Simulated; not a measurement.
## CAuIO (charge +1): single-point calculation

- system: CAuIO (Au(CO)I), charge +1, multiplicity 2
- method: UKS LC-wPBE with omega 0.15 1/bohr/def2-TZVP

The geometry comes from this level: PBE0-D4/def2-SVP.

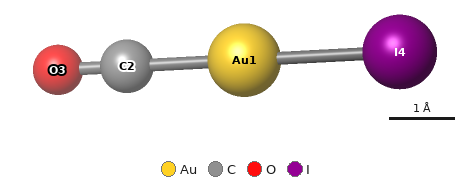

Figure 1. The structure as given in the input (ball-and-stick view, seen at a tilt; atoms are numbered from 1 in the order of the input). Sticks mark near contacts. Bond lengths as drawn: Au–C 1.93 Å, Au–I 2.55 Å and C–O 1.13 Å.

**The input**
```yaml
crystal:
  periodic: [false, false, false]
  atoms:
    - {symbol: Au, position_ang: [-0.005478, 0.001874, -0.608088]}
    - {symbol: C, position_ang: [0.010814, -0.003502, 1.318500]}
    - {symbol: O, position_ang: [0.020786, -0.006860, 2.449584]}
    - {symbol: I, position_ang: [-0.026122, 0.008488, -3.159996]}
basis:
  gaussian: {orbitals: def2-TZVP, initial_orbitals: start.molden}
total_charge: 1
magnetization: {spin_polarized: true, initial_magnetization: 1}
hamiltonian: {xc: {name: LC-wPBE, parameters: {omega: 0.15}}}
scf: {omitted_lower_state_checks: [starts]}
output: {orbitals: {seedname: orbitals}}
```

Run on 2 threads of Intel Xeon @ 2.90GHz, 163 GiB of memory available, shared host.

Command:
```bash
dft run in.yaml --threads 2 --pin off --events-out ev --progress --plain --max-ram 4352MiB
```

**Log**
```
Error: YAML parse error: error: line 12 column 19: hamiltonian.xc: the parameter omega has a unit: it is given as 0.15/bohr or 0.15/angstrom
  --> <input>:12:19
   |
10 | total_charge: 1
11 | magnetization: {spin_polarized: true, initial_magnetization: 1}
12 | hamiltonian: {xc: {name: LC-wPBE, parameters: {omega: 0.15}}}
   |                   ^ hamiltonian.xc: the parameter omega has a unit: it is given as 0.15/bohr or 0.15/angstrom
13 | scf: {omitted_lower_state_checks: [starts]}
14 | output: {orbitals: {seedname: orbitals}}
   |
```

**Outcome**

- outcome: refused by the program

**Diagnosis**

The program refused the input: “YAML parse error: error: line 12 column 19: hamiltonian.xc: the parameter omega has a unit: it is given as 0.15/bohr or 0.15/angstrom --> <input>:12:19 | 10 | total_charge: 1 11 | magnetization: {spin_polarized: true, initial_magnetization: 1} 12 | hamiltonian: {xc: {name: LC-wPBE, parameters: {omega: 0.15}}} | ^ …”

Timing: the run behind this (4 atoms in its input) lasted 0.05 s of wall time on 2 threads of Intel Xeon Platinum 8375C. The machine was shared, so the time is rough. The program was a development build.
